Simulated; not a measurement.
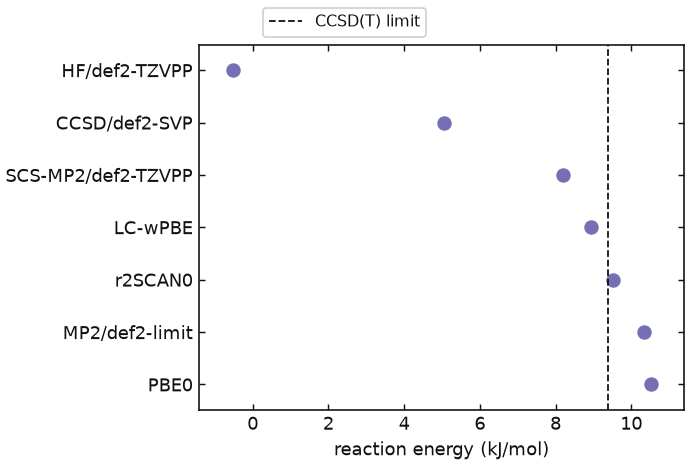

Electronic reaction energy of C₂H₄BClS (SB1CC1Cl) + HCl (Cl) → C₂H₃BCl₂ (ClB1CC1Cl) + H₂S (S) (SMILES in brackets) at several levels (functionals in def2-TZVPP unless a basis is named), isolated molecules at PBE0-D4 triple-zeta geometries, minima by their frequencies, no zero-point or thermal terms. The line is frozen-core CCSD(T) at the basis limit (MP2 extrapolated from triple and quadruple zeta, plus CCSD(T) less MP2 in a smaller set). The distance of CCSD/def2-SVP and SCS-MP2/def2-TZVPP to the limit includes basis error.

Q: Which level comes closest to the line (CCSD(T) limit), and which misses most?

A: Closest r2SCAN0 (9.5 kJ/mol), against 9.4 kJ/mol; farthest HF/def2-TZVPP (−0.5 kJ/mol).

Q: Give the values.

A:
```
             level  kJ/mol  less CCSD(T) limit
     HF/def2-TZVPP    −0.5                −9.9
     CCSD/def2-SVP     5.0                −4.3
SCS-MP2/def2-TZVPP     8.2                −1.2
           LC-wPBE     8.9                −0.4
           r2SCAN0     9.5                 0.2
    MP2/def2-limit    10.3                 1.0
              PBE0    10.5                 1.1
     CCSD(T) limit     9.4                 0.0
```
